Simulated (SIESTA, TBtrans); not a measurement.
# Transport through benzenediselenolate between adatoms on two Au(111) faces, 3 x 3 cell, part 2 of 3

Which level of theory is enough for the transmission of benzenediselenolate between adatoms on two Au(111) faces, 3 x 3 cell? The current runs along the third cell vector; the first and last atoms are layers of the leads.

SIESTA 5.4.2 and TBtrans 5.4.2; PBE, numerical atomic orbitals (DZP), PseudoDojo norm-conserving files converted to PSML; other levels are named step by step (the session's first sound run).

So far. Step 2 (Bulk run of the lead): SIESTA lists orbital radii in bohr. The longest on the lead's atoms, 6.13 bohr, is 3.24 Å, so two such orbitals overlap up to 6.49 Å; the nearest atoms of layers two apart are 9.78 Å apart. The projectors of the pseudopotentials let the Hamiltonian reach a little farther than the overlap.

**3. The junction at zero bias, case PBE, DZP**

This step: PBE, numerical atomic orbitals (DZP), PseudoDojo norm-conserving files converted to PSML; periodic run of the junction (SIESTA 5.4.2).

The junction runs as a periodic cell, and its Hamiltonian is saved for the transmission.

DEV.fdf

```
SystemLabel DEV
NumberOfAtoms 86
NumberOfSpecies 4
%block ChemicalSpeciesLabel
  1 79 Au
  2 34 Se
  3 6 C
  4 1 H
%endblock ChemicalSpeciesLabel
LatticeConstant 1.0 Ang
%block LatticeVectors
  8.845906 0.000000 0.000000
  4.422953 7.660779 0.000000
  0.000000 0.000000 30.622717
%endblock LatticeVectors
AtomicCoordinatesFormat Ang
%block AtomicCoordinatesAndAtomicSpecies
  0.000000 0.000000 1.203775 1
  1.474318 2.553593 1.203775 1
  2.948635 5.107186 1.203775 1
  2.948635 0.000000 1.203775 1
  4.422953 2.553593 1.203775 1
  5.897271 5.107186 1.203775 1
  5.897271 0.000000 1.203775 1
  7.371588 2.553593 1.203775 1
  8.845906 5.107186 1.203775 1
  1.474318 0.851198 3.611326 1
  2.948635 3.404791 3.611326 1
  4.422953 5.958384 3.611326 1
  4.422953 0.851198 3.611326 1
  5.897271 3.404791 3.611326 1
  7.371588 5.958384 3.611326 1
  7.371588 0.851198 3.611326 1
  8.845906 3.404791 3.611326 1
  10.320223 5.958384 3.611326 1
  2.948635 1.702395 6.018877 1
  4.422953 4.255988 6.018877 1
  5.897271 6.809581 6.018877 1
  5.897271 1.702395 6.018877 1
  7.371588 4.255988 6.018877 1
  8.845906 6.809581 6.018877 1
  8.845906 1.702395 6.018877 1
  10.320223 4.255988 6.018877 1
  11.794541 6.809581 6.018877 1
  4.422953 2.553593 8.185672 1
  5.458916 0.759306 9.584646 2
  5.459634 0.758063 11.503661 3
  8.019042 7.343683 11.667422 4
  7.322494 1.834407 11.667423 4
  4.410270 0.152293 12.204467 3
  6.508912 1.363980 12.204467 3
  4.410270 0.152293 13.603148 3
  6.508912 1.363980 13.603148 3
  8.019042 7.343683 14.140193 4
  7.322493 1.834407 14.140194 4
  5.459633 0.758063 14.303955 3
  5.458915 0.759306 16.222970 2
  4.422953 2.553593 17.621944 1
  1.474318 0.851198 19.788740 1
  2.948635 3.404791 19.788740 1
  4.422953 5.958384 19.788740 1
  4.422953 0.851198 19.788740 1
  5.897271 3.404791 19.788740 1
  7.371588 5.958384 19.788740 1
  7.371588 0.851198 19.788740 1
  8.845906 3.404791 19.788740 1
  10.320223 5.958384 19.788740 1
  2.948635 1.702395 22.196290 1
  4.422953 4.255988 22.196290 1
  5.897271 6.809581 22.196290 1
  5.897271 1.702395 22.196290 1
  7.371588 4.255988 22.196290 1
  8.845906 6.809581 22.196290 1
  8.845906 1.702395 22.196290 1
  10.320223 4.255988 22.196290 1
  11.794541 6.809581 22.196290 1
  0.000000 0.000000 24.603841 1
  1.474318 2.553593 24.603841 1
  2.948635 5.107186 24.603841 1
  2.948635 0.000000 24.603841 1
  4.422953 2.553593 24.603841 1
  5.897271 5.107186 24.603841 1
  5.897271 0.000000 24.603841 1
  7.371588 2.553593 24.603841 1
  8.845906 5.107186 24.603841 1
  1.474318 0.851198 27.011392 1
  2.948635 3.404791 27.011392 1
  4.422953 5.958384 27.011392 1
  4.422953 0.851198 27.011392 1
  5.897271 3.404791 27.011392 1
  7.371588 5.958384 27.011392 1
  7.371588 0.851198 27.011392 1
  8.845906 3.404791 27.011392 1
  10.320223 5.958384 27.011392 1
  2.948635 1.702395 29.418942 1
  4.422953 4.255988 29.418942 1
  5.897271 6.809581 29.418942 1
  5.897271 1.702395 29.418942 1
  7.371588 4.255988 29.418942 1
  8.845906 6.809581 29.418942 1
  8.845906 1.702395 29.418942 1
  10.320223 4.255988 29.418942 1
  11.794541 6.809581 29.418942 1
%endblock AtomicCoordinatesAndAtomicSpecies
XC.Functional GGA
XC.Authors PBE
PAO.BasisSize DZP
PAO.EnergyShift 0.01 Ry
PAO.SplitNorm 0.15
Mesh.Cutoff 300 Ry
ElectronicTemperature 300 K
Spin non-polarized
MaxSCFIterations 200
SCF.MustConverge true
SCF.DM.Tolerance 0.0001
SCF.H.Tolerance 0.001 eV
SCF.Mixer.Method Pulay
SCF.Mixer.Weight 0.05
SCF.Mixer.History 10
WriteMullikenPop 1
%block kgrid.MonkhorstPack
  4 0 0 0.0
  0 4 0 0.0
  0 0 2 0.0
%endblock kgrid.MonkhorstPack
%block TS.Elecs
  Left
  Right
%endblock TS.Elecs
%block TS.Elec.Left
  HS ELEC.TSHS
  chemical-potential Left
  semi-inf-direction -A3
  electrode-position 1
  bulk false
  Eta 0.0001 eV
  Out-of-core true
  tbt.Out-of-core false
%endblock TS.Elec.Left
%block TS.Elec.Right
  HS ELEC.TSHS
  chemical-potential Right
  semi-inf-direction +A3
  electrode-position end -1
  bulk false
  Eta 0.0001 eV
  Out-of-core true
  tbt.Out-of-core false
%endblock TS.Elec.Right
%block TS.ChemPots
  Left
  Right
%endblock TS.ChemPots
%block TS.ChemPot.Left
  mu V/2
  contour.eq
    begin
      C-Left
      T-Left
    end
%endblock TS.ChemPot.Left
%block TS.Contour.C-Left
  part circle
  from -130.0 eV + V/2 to -10 kT + V/2
  points 40
  method g-legendre
%endblock TS.Contour.C-Left
%block TS.Contour.T-Left
  part tail
  from prev to inf
  points 10
  method g-fermi
%endblock TS.Contour.T-Left
%block TS.ChemPot.Right
  mu -V/2
  contour.eq
    begin
      C-Right
      T-Right
    end
%endblock TS.ChemPot.Right
%block TS.Contour.C-Right
  part circle
  from -130.0 eV - V/2 to -10 kT - V/2
  points 40
  method g-legendre
%endblock TS.Contour.C-Right
%block TS.Contour.T-Right
  part tail
  from prev to inf
  points 10
  method g-fermi
%endblock TS.Contour.T-Right
TS.Elecs.Neglect.Principal true
TS.Contours.Eq.Pole 2.5 eV
%block TS.Contours.nEq
  neq
%endblock TS.Contours.nEq
%block TS.Contour.nEq.neq
  part line
  from -|V|/2 - 5 kT to |V|/2 + 5 kT
  delta 0.02 eV
  method mid-rule
%endblock TS.Contour.nEq.neq
SaveElectrostaticPotential true
DM.UseSaveDM true
SolutionMethod diagon
TS.HS.Save true
```

Launch:

```sh
> OMP_NUM_THREADS=1 mpirun -n 4 siesta DEV.fdf > dzp.scf0.out
```

Log:

```text
[set-up: chosen lines alone; mixer, timer, moment and ruler lines and repeats of a warning are left out throughout]
                           *  WELCOME TO SIESTA  *
reinit: Reading from file DEV.fdf
reinit: System Label: DEV
Semicore shell(s) with  8 electrons included in the valence for Au
Semicore shell(s) with 10 electrons included in the valence for Se
# WARNING: This information might be incomplete!
siesta: System type = bulk
initatomlists: Number of atoms, orbitals, and projectors:     86  1540  1954
redata: Spin configuration                          = none
redata: Mesh Cutoff                                 =   300.0000 Ry
redata: Max. number of SCF Iter                     =      200
Total number of electrons:  1466.000000
siesta: k-grid: Number of k-points = 23
Attempting to read DM from file... Failed...
InitMesh: MESH = 80 x 80 x 320 = 2048000
InitMesh: Mesh cutoff (required, used) =   300.000   301.395 Ry
[...]
iscf     Eharris(eV)        E_KS(eV)     FreeEng(eV)     dDmax    Ef(eV) dHmax(eV)
   scf:    1  -303275.163976  -305025.264573  -305025.325281  1.901970  0.129412 93.060148
   scf:    2  -298791.340510  -303877.057869  -303877.173820  1.371626 -0.774624134.941325
   scf:    3  -304922.622515  -305688.011088  -305688.088019  1.181009 -0.725902 37.502089
   scf:    4  -305904.738098  -305810.505759  -305810.614700  0.223222 -1.256259 19.860125
   scf:    5  -305813.425836  -305878.958368  -305879.023135  1.007326 -2.219560 27.106218
   scf:    6  -305969.659150  -305939.212325  -305939.300190  0.668978 -2.425263  7.282501
   scf:    7  -305955.383883  -305949.491554  -305949.568629  0.126605 -2.612011  6.164131
   scf:    8  -305955.997938  -305953.936113  -305954.007656  0.093222 -2.738270  2.455034
   scf:    9  -305954.061465  -305954.312704  -305954.380106  0.062493 -2.715881  2.472758
   scf:   10  -305953.523564  -305954.096096  -305954.161396  0.045626 -2.667680  3.054790
   scf:   11  -305955.082629  -305954.851492  -305954.918599  0.028646 -2.706493  0.752112
   scf:   12  -305954.495006  -305954.794926  -305954.863789  0.040161 -2.713698  1.323665
   scf:   13  -305954.928168  -305954.922095  -305954.990368  0.024020 -2.700543  0.116906
   scf:   14  -305954.909227  -305954.920884  -305954.989620  0.012997 -2.704740  0.495464
   scf:   15  -305954.930457  -305954.926052  -305954.994778  0.001564 -2.705582  0.410699
   scf:   16  -305954.925015  -305954.931795  -305955.000394  0.008373 -2.703877  0.147485
   scf:   17  -305954.934876  -305954.933551  -305955.002652  0.003735 -2.709050  0.147323
   scf:   18  -305954.935753  -305954.935055  -305955.004299  0.002804 -2.710545  0.040413
   scf:   19  -305954.935267  -305954.935177  -305955.004464  0.000643 -2.711627  0.030674
   scf:   20  -305954.934939  -305954.935170  -305955.004515  0.001461 -2.712613  0.033828
   scf:   21  -305954.935240  -305954.935248  -305955.004594  0.000768 -2.713055  0.010083
   scf:   22  -305954.935245  -305954.935250  -305955.004621  0.000282 -2.713674  0.003821
   scf:   23  -305954.935240  -305954.935247  -305955.004633  0.000189 -2.713980  0.002044
   scf:   24  -305954.935232  -305954.935240  -305955.004637  0.000164 -2.714235  0.001328
   scf:   25  -305954.935238  -305954.935239  -305955.004637  0.000030 -2.714284  0.000980
SCF Convergence by DM+H criterion
max |DM_out - DM_in|         :     0.0000303096
max |H_out - H_in|      (eV) :     0.0009795863
SCF cycle converged after 25 iterations
[...]
siesta: E_KS(eV) =          -305954.9352
[...]
Max    0.810516    constrained
[...]
[... cut ...]
[...]
siesta: Final energy (eV):
siesta:  Band Struct. =  -49137.434923
siesta:       Kinetic =   90525.427798
siesta:       Hartree =  761512.496967
siesta:         Edftu =       0.000000
siesta:       Eso     =       0.000000
siesta:    Ext. field =       0.000000
siesta:         Exch. =  -50965.938313
siesta:         Corr. =   -3144.631312
siesta:     Bulk bias =       0.000000
siesta:   Exch.-corr. =  -54110.569625
siesta:  Ion-electron =-1623736.341057
siesta:       Ion-ion =  519854.050678
siesta:       Ekinion =       0.000000
siesta: D3 dispersion =       0.000000
siesta:         Total = -305954.935239
siesta:         Fermi =      -2.714284
[...]
WARNING: BASIS_ENTHALPY and BASIS_HARRIS_ENTHALPY files are deprecated. They will be removed in future releases.
[...]
dhscf: Vacuum level (max, mean) =    2.029336    1.838483 eV
[...]
Job completed
Job completed
```

Run time: 42 min. Hardware: 4 MPI ranks of Arm Neoverse V1, shared host; peak memory 1.7 GiB.

This step gave:

```
free energy  : -305955.0046 eV
Fermi energy : -2.714 eV
orbitals     : 1540
```

This run is periodic; the leads' self-energies come in only at the next step.

**4. Transmission at zero bias, case PBE, DZP**

This step: PBE, numerical atomic orbitals (DZP), PseudoDojo norm-conserving files converted to PSML; Hamiltonian of the periodic cell between leads' self-energies (TBtrans 5.4.2).

With the Hamiltonian fixed, the transmission follows on an energy grid along the real axis; no further self-consistency is needed.

TBT.fdf

```
TS.Voltage 0 eV
TBT.HS DEV.TSHS
%block TBT.k
  4 0 0 0.0
  0 4 0 0.0
  0 0 1 0.0
%endblock TBT.k
%block TBT.Contour.line
  from -1.02 eV to 1.02 eV
  delta 0.04 eV
  method mid-rule
%endblock TBT.Contour.line
TBT.T.Bulk true
TBT.DOS.Gf true
TBT.T.Eig 3
TBT.Elecs.Eta 0.0001 eV
%include DEV.fdf
```

Launch:

```sh
> OMP_NUM_THREADS=1 mpirun -n 4 tbtrans TBT.fdf > dzp.tbt0.out
```

Log:

```text
[set-up: chosen lines alone; mixer, timer, moment and ruler lines and repeats of a warning are left out throughout]
                           *  WELCOME TO TBtrans  *
reinit: Reading from file TBT.fdf
reinit: System Label: DEV
tbt: Number of transport k-points = 10
tbt: Electronic temperature (reference)             =  300.0000 K
tbt: No applied bias
tbt:           >> Electrodes <<
tbt: >> Left
tbt:   Chemical shift                               =    0.000000 eV
tbt:   Electronic temperature                       =  300.000000 K
tbt:   Electrode self-energy imaginary Eta          =  0.1000E-03 eV
tbt: >> Right
tbt:   Chemical shift                               =    0.000000 eV
tbt:   Electronic temperature                       =  300.000000 K
tbt:   Electrode self-energy imaginary Eta          =  0.1000E-03 eV
ts:              >> TBtrans contour <<
 Left principal cell is perfect!
 Right principal cell is perfect!
Region (32): [A]-device
  [ 28 -- 59 ]
  [ 1 -- 27 ]
  [ 28 -- 34 ]
  [ 60 -- 86 ]
  [ 42 -- 59 ]
Region (3): [TRI] device region
tbt: [memory] sum of electrode and sparse: 52.497 MB
tbt: Estimated file size of DEV.TBT.nc: 3.022 MB
[...]
Currents (ensure entire Fermi function window):
Left -> Right, V [V] / I [A]:  0.00000     V /  0.00000     A
Left -> Right, V [V] / P [W]:  0.00000     V /  0.00000     W
```

It took 31 min on 4 MPI ranks; peak memory 0.65 GiB.

Numbers from this step:

```yaml
transmission_at_the_fermi_level: 0.2265
open_channels_of_the_lead: 7.685
conductance: 0.2365 G₀
thermopower: 26.41 μV/K
```

One spin. The transmission by energy, zero at the Fermi level:

```
energy (eV)  transmission
     -1.000         0.974
     -0.920         0.968
     -0.800         0.986
     -0.720         0.998
     -0.600         0.948
     -0.520         0.929
     -0.400          1.51
     -0.320          1.38
     -0.200         0.522
     -0.120         0.364
      0.000         0.226
      0.120         0.170
      0.200         0.149
      0.320         0.272
      0.360         0.304
      0.400         0.180
      0.480        0.0519
      0.600        0.0414
      0.720        0.0363
      0.800        0.0339
      0.880        0.0321
      1.000        0.0305
```

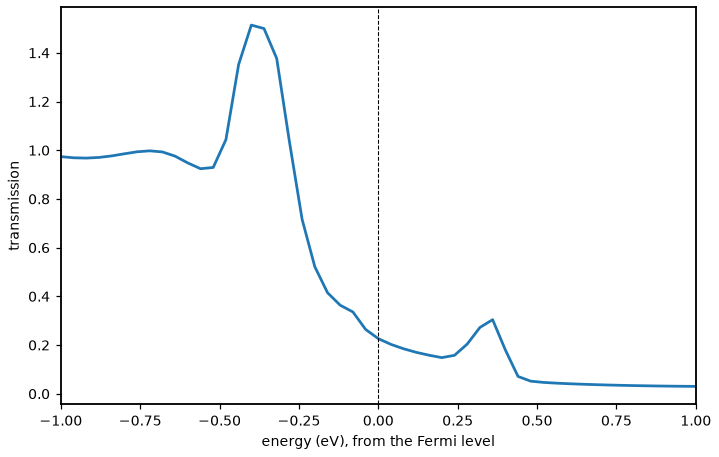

Transmission against energy.

At the mean Fermi level; k in fractions of b1, b2. Transmission by k:

```
   k1         k2  weight       t
-0.25  -9.19e-18   0.125  0.2501
    0          0  0.0625  0.1145
  0.5   1.84e-17  0.0625  0.2272
-0.25       0.25   0.125  0.2129
    0       0.25   0.125    0.25
 0.25       0.25   0.125    0.24
  0.5       0.25   0.125  0.2222
-0.25        0.5   0.125  0.2228
    0        0.5  0.0625  0.2267
  0.5        0.5  0.0625   0.259
```

One spin. Table of open channels of the lead by energy, zero at the Fermi level:

```
energy (eV)  open channels of the lead
     -1.000                       5.69
     -0.800                       5.69
     -0.600                       5.81
     -0.400                       6.56
     -0.200                       7.68
      0.000                       7.68
      0.200                       7.68
      0.400                       7.31
      0.600                       7.31
      0.800                       7.31
      1.000                       7.31
```

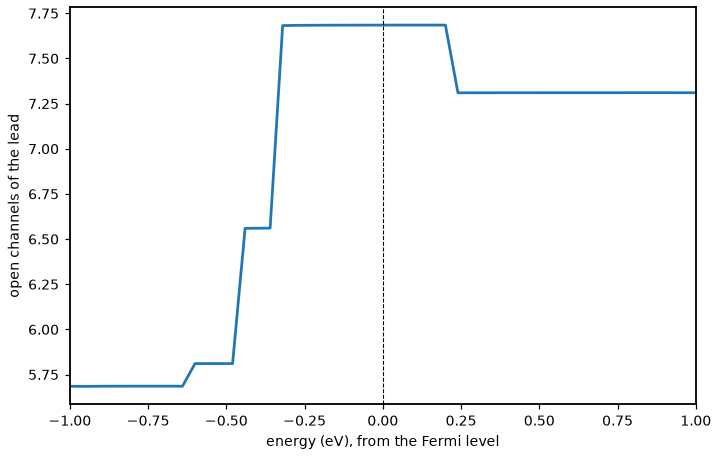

Open channels of the lead, plotted against energy.

The eigenchannel transmission by energy, zero at the Fermi level:

```
energy (eV)  channel 1  channel 2  channel 3
     -1.000      0.973     4.1e-4     9.1e-5
     -0.880      0.970     9.6e-4     8.4e-5
     -0.760      0.991    0.00294     7.7e-5
     -0.640      0.963     0.0128     7.0e-5
     -0.520      0.817      0.112     6.4e-5
     -0.400      0.907      0.607     5.9e-5
     -0.280      0.589      0.446     5.7e-5
     -0.160      0.349     0.0663     5.8e-5
     -0.040      0.251     0.0133     6.2e-5
      0.000      0.218    0.00882     6.2e-5
      0.040      0.197    0.00609     6.1e-5
      0.160      0.156    0.00243     5.5e-5
      0.280      0.203    0.00117     4.3e-5
      0.400      0.180     6.8e-4     4.3e-5
      0.520     0.0463     4.5e-4     6.5e-5
      0.640     0.0391     2.9e-4     5.8e-5
      0.760     0.0347     2.0e-4     4.7e-5
      0.880     0.0319     1.5e-4     4.0e-5
      1.000     0.0304     1.2e-4     3.5e-5
```

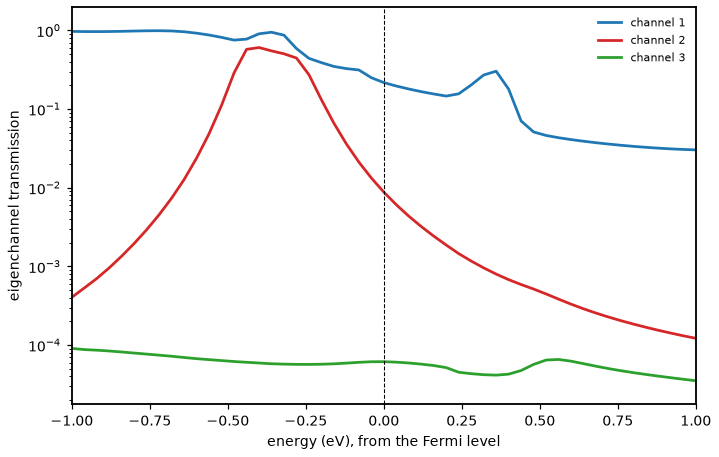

Eigenchannel transmission against energy.

The conductance is 0.236 G0. The largest eigenchannels at the Fermi level pass 0.22 and 0.0088 (means over the transverse mesh). The thermopower is positive, since T(E) falls through the Fermi level. By hand: With G0 = 2e²/h = 77.48 µS, G = 0.236 × 77.48 µS = 18.3 µS, a resistance of 54.6 kΩ a cell. Mott's formula S = −(π²k²T/3e) d ln T/dE has the factor 7.33 µV/K × eV at 300 K; T(−0.05 eV) = 0.2823 and T(+0.05 eV) = 0.1984 give a slope of -3.53 per eV and S ≈ 25.9 µV/K, against 26.4 from the full integral.

**5. The junction at zero bias, case basis SZP**

This step: PBE, numerical atomic orbitals (SZP), PseudoDojo norm-conserving files converted to PSML; periodic run of the junction (SIESTA 5.4.2).

Changed here: basis SZP. A smaller basis is cheaper as a rule and a larger one more complete; the conductance shows what that is worth. The electrode was run again at this level first.

DEV.fdf: that of step 3 with these lines changed.

```diff
@@ -106,3 +106,3 @@
 XC.Authors PBE
-PAO.BasisSize DZP
+PAO.BasisSize SZP
 PAO.EnergyShift 0.01 Ry
```

Launch:

```sh
> OMP_NUM_THREADS=1 mpirun -n 4 siesta DEV.fdf > szp.scf0.out
```

Log:

```text
[...]
initatomlists: Number of atoms, orbitals, and projectors:     86  1060  1954
siesta: k-grid: Number of k-points = 23
Attempting to read DM from file... Failed...
InitMesh: MESH = 80 x 80 x 320 = 2048000
[...]
iscf     Eharris(eV)        E_KS(eV)     FreeEng(eV)     dDmax    Ef(eV) dHmax(eV)
[...]
scf:   23  -305911.156863  -305911.156865  -305911.227893  0.000119 -2.686389  0.004385
   scf:   24  -305911.156856  -305911.156861  -305911.227898  0.000117 -2.686626  0.002104
   scf:   25  -305911.156863  -305911.156862  -305911.227898  0.000031 -2.686743  0.001698
   scf:   26  -305911.156867  -305911.156865  -305911.227899  0.000046 -2.686912  0.000526
[...]
SCF Convergence by DM+H criterion
max |DM_out - DM_in|         :     0.0000463276
max |H_out - H_in|      (eV) :     0.0005259841
SCF cycle converged after 26 iterations
siesta:         Total = -305911.156865
siesta:         Fermi =      -2.686912
dhscf: Vacuum level (max, mean) =    2.768065    2.066498 eV
Job completed
```

Run time: 16 min. Hardware: 4 MPI ranks; peak memory 1.4 GiB.

Numbers from this step:

```
free energy  : -305911.2279 eV
Fermi energy : -2.687 eV
orbitals     : 1060
```

The largest force on an atom between the electrode layers is 2.6 eV/Å, so this geometry lies well off its minimum at this level.

[end of part 2 of 3]

[Logs are printed without paths, hosts, clocks, repeated set-up lines and the standing remarks that a program may print on its own settings, such as how far it seeks lower states.]

[Hosts, paths, dates, database ids (printed as entryN), source tags and the programs' standing remarks are cut or masked in the printed files.]

[The hand estimate by Mott's formula is printed only where it lies within 25 % of the full integral.]
